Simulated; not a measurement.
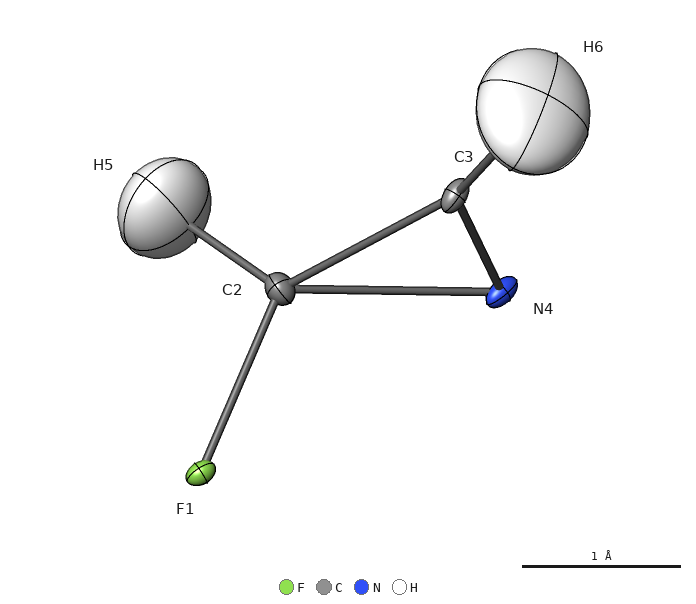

Displacement ellipsoids at the 50 % level, enlarged 2 times, from the internal vibrations of the free molecule (harmonic, no overall translation or rotation; no half-axis is drawn under 0.075 Å). Vibrations computed with RKS PBE0-D4/def2-TZVP. Temperature: 298 K.

**Which atom has the largest mean-square displacement?**

H6, with U_eq = 0.0145 Å².

**Does H6 move more along its bond or across it?**

Across it: the root-mean-square amplitude is 0.076 Å along the bond and up to 0.150 Å across, since bending and torsion are softer than stretching.

Give the displacement parameters, one line for each set of equivalent atoms.

```json
{"atom": "F1", "U_eq (Å²)": "0.00056", "rms amplitudes (Å)": "0.014, 0.020, 0.033"}
{"atom": "C2", "U_eq (Å²)": "0.0012", "rms amplitudes (Å)": "0.029, 0.036, 0.037"}
{"atom": "C3", "U_eq (Å²)": "0.00089", "rms amplitudes (Å)": "0.022, 0.025, 0.040"}
{"atom": "N4", "U_eq (Å²)": "0.00085", "rms amplitudes (Å)": "0.018, 0.022, 0.041"}
{"atom": "H5", "U_eq (Å²)": "0.0108", "rms amplitudes (Å)": "0.078, 0.109, 0.121"}
{"atom": "H6", "U_eq (Å²)": "0.0145", "rms amplitudes (Å)": "0.075, 0.124, 0.150"}
```

Time and hardware: the PBE0-D4/def2-TZVP vibrational analysis behind this (6 atoms in its input) took 44 s of wall time on 2 threads of Arm Neoverse V1. The command was `dft run in.yaml --threads 2 --pin off --events-out ev --progress --plain --max-ram 4352MiB`. The host was shared with other jobs. The program was a development build.
